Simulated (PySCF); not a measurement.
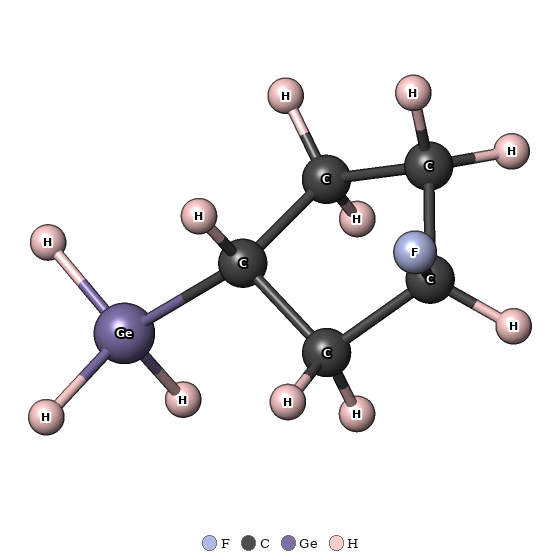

Geometry used (C₅H₁₁FGe, SMILES F[C@@H]1CC[C@@H]([GeH3])C1, singlet).

Vertical TDDFT excitations, PBE0/def2-SVPD in PySCF 2.14.0, at a GFN2-xTB geometry (no frequency check), gas phase.

**Predict the low-lying singlet excitations and the spectrum.**

The lowest singlet lies at 7.56 eV (164 nm, f = 0.007); the brightest of the first 6 is S2 at 8.00 eV (155 nm), f = 0.236, mainly HOMO → LUMO+1 (91 %). No singlet lies below 3.1 eV (beyond 400 nm), so at this level no vertical transition falls in the visible.


```
state  E (eV)  λ (nm)      f        main character
   S1    7.56     164  0.007    HOMO → LUMO (98 %)
   S2    8.00     155  0.236  HOMO → LUMO+1 (91 %)
   S3    8.32     149  0.091  HOMO → LUMO+2 (72 %)
   S4    8.38     148  0.016  HOMO−1 → LUMO (63 %)
   S5    8.42     147  0.004  HOMO → LUMO+3 (34 %)
   S6    8.48     146  0.019  HOMO−2 → LUMO (65 %)
```

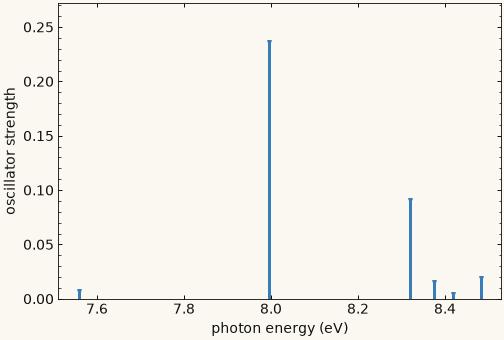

Only the first 6 singlet excitations are included.

Caveats: states above the negative HOMO energy depend on the basis; the tight-binding geometry is rougher than a DFT one and adds to the error; one conformer of a flexible molecule; core orbitals are frozen in the response.

Run time: the TDDFT PBE0/def2-SVPD run behind this (18 atoms in its input) took 40 s of wall time on one thread of AMD EPYC 9R14, with a peak memory of 1 GiB. The host was shared with other jobs, which can slow a run.
